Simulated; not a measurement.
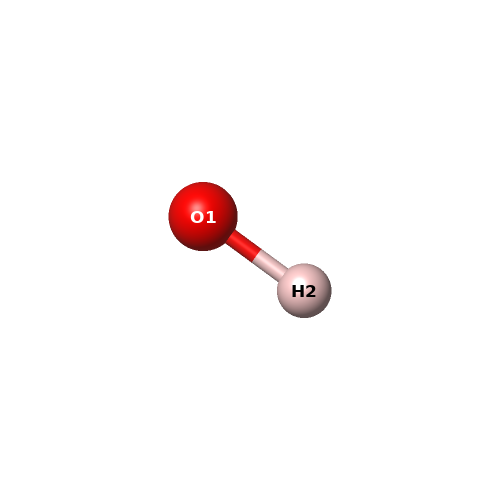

The species has charge −1 and is a spin singlet. Computed geometry: PBE0-D4/def2-TZVPD optimisation. No frequency run is at hand to confirm it as a minimum.

Give the bond lengths.

```json
{"bond": "O1–H2", "length (Å)": "0.964"}
```

Run time: the PBE0-D4/def2-TZVPD relaxation behind this (2 atoms in its input) needed 0.75 s of wall time on 2 threads of Arm Neoverse V1. The host was shared with other jobs. The program was a development build.
